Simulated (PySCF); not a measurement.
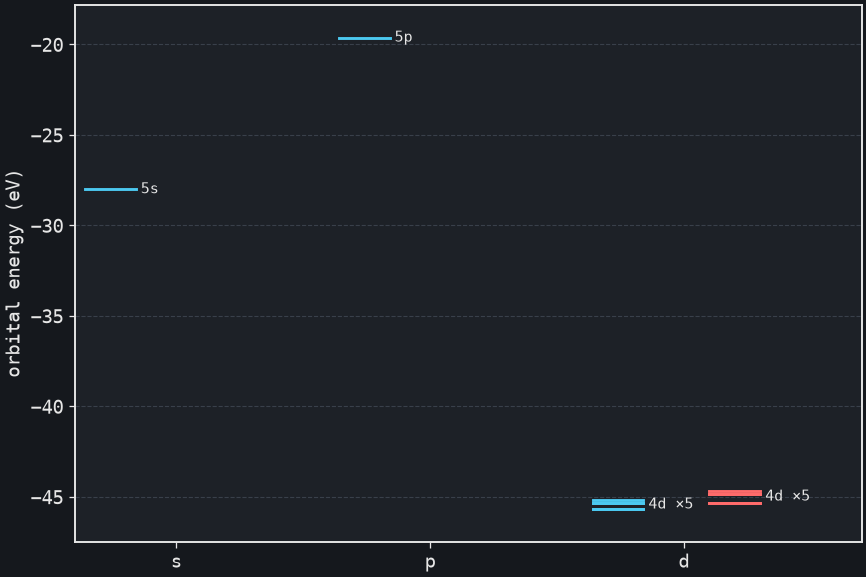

Figure 1. Orbital energies of the mean field, from the top down to −45.7 eV, by angular momentum, α spin at the left of each column and β at the right; ×n counts the orbitals under one label. Empty levels that the record names by l alone aren't drawn. The highest filled orbital is 5p α at −19.6 eV, the lowest empty one s β at −24.9 eV.

**Atomic calculation, with input and output: Sn²⁺**

- system: Sn²⁺, configuration 1s2 2s2 2p6 3s2 3p6 3d10 4s2 4p6 4d10 5s1 5p1, multiplicity 3.
- method: unrestricted r2SCAN, x2c-QZVPPall, spin-free X2C-1e, Gaussian nucleus (PySCF)

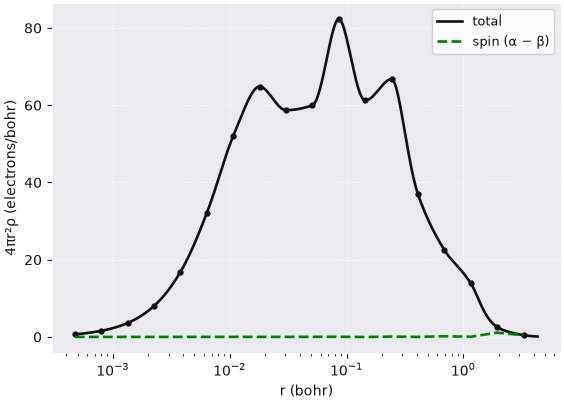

Figure 2. Spherically averaged radial density 4πr²ρ of the mean field and its spin part; markers are the stored points, which are sparse, and the line is a monotone interpolation between them. The largest stored value is 82.3 electrons/bohr at r = 0.086 bohr. Root-mean-square radii of the shells: 3p 0.363, 4s 0.873, 4p 0.947, 4d 1.18, 5s 2.34, 5p 2.77 bohr.

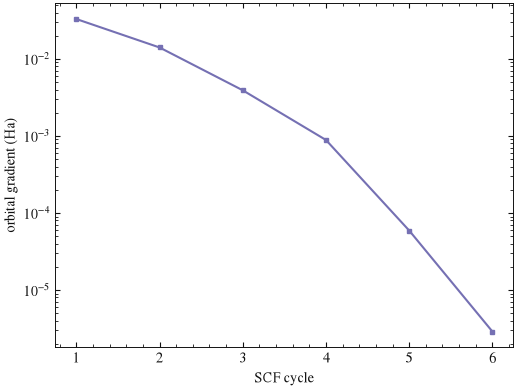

Figure 3. Convergence: orbital gradient against the SCF cycle. The residual falls at every step. It goes from 0.033 to 2.9×10⁻⁶ in 6 steps.

Input and output of the run follow.

### Input
```python
from pyscf import gto, scf, dft, mp, cc
import basis_set_exchange as bse
mol = gto.M(atom="Sn 0 0 0", charge=2, spin=2, symmetry="D2h",
            basis=gto.basis.parse(bse.get_basis("x2c-QZVPPall", elements=["Sn"], fmt="nwchem")),
            nucmod="G")
mf = dft.UKS(mol, xc="R2SCAN").sfx2c1e()
mf.irrep_nelec = {'Ag': (9, 8), 'B1g': (2, 2), 'B2g': (2, 2), 'B3g': (2, 2), 'B1u': (3, 3), 'B2u': (4, 3), 'B3u': (3, 3)}
mf.kernel()
```

The script is an equivalent of what the driver set up; the driver started from orbitals of its own, so the log can be shorter than this script's would be, and it computed the properties (radii, ⟨L²⟩, response) afterwards. It held the occupations shell by shell, which the script's counts by irreducible representation don't always enforce.

### Output (extracts)
```
damping factor = 0
level_shift factor = 0
DIIS = <class 'pyscf.scf.diis.CDIIS'>
diis_start_cycle = 1
diis_space = 10
diis_damp = 0
SCF conv_tol = 1e-09
SCF conv_tol_grad = None
number electrons alpha = 25  beta = 23
XC functionals = R2SCAN
    J. W. Furness, A. D. Kaplan, J. Ning, J. P. Perdew, and J. Sun.,  J. Phys. Chem. Lett. 11, 8208-8215 (2020)
    J. W. Furness, A. D. Kaplan, J. Ning, J. P. Perdew, and J. Sun.,  J. Phys. Chem. Lett. 11, 9248-9248 (2020)
    J. W. Furness, A. D. Kaplan, J. Ning, J. P. Perdew, and J. Sun.,  J. Phys. Chem. Lett. 11, 8208-8215 (2020)
    J. W. Furness, A. D. Kaplan, J. Ning, J. P. Perdew, and J. Sun.,  J. Phys. Chem. Lett. 11, 9248-9248 (2020)
cycle= 1 E= -6175.51486441113  delta_E= -0.0151  |g|= 0.033  |ddm|= 0.308
cycle= 2 E= -6175.51491951793  delta_E= -5.51e-05  |g|= 0.0141  |ddm|= 0.037
cycle= 3 E= -6175.5149269159  delta_E= -7.4e-06  |g|= 0.00392  |ddm|= 0.00422
cycle= 4 E= -6175.51492843508  delta_E= -1.52e-06  |g|= 0.000887  |ddm|= 0.00275
cycle= 5 E= -6175.51492853975  delta_E= -1.05e-07  |g|= 5.92e-05  |ddm|= 0.000415
cycle= 6 E= -6175.51492854033  delta_E= -5.88e-10  |g|= 2.89e-06  |ddm|= 8.49e-05
converged SCF energy = -6175.51492854033  <S^2> = 2.0020411  2S+1 = 3.0013604
```

### Key numbers

- outcome: converged
- total energy: −6175.5149 hartree
- ⟨S²⟩: 2.002
- ⟨L²⟩: 2.01
- SCF iterations: 6
- hardware: 1 CPU thread, shared host
- CPU time: 5.6 s (integrals apart)

### Remarks

Radii and densities are those of the two-component orbitals, without the picture-change correction, so the innermost s shells come out slightly too small (about 1 % for 1s near Z = 40, more for heavier atoms). This is not the ground configuration of the species.
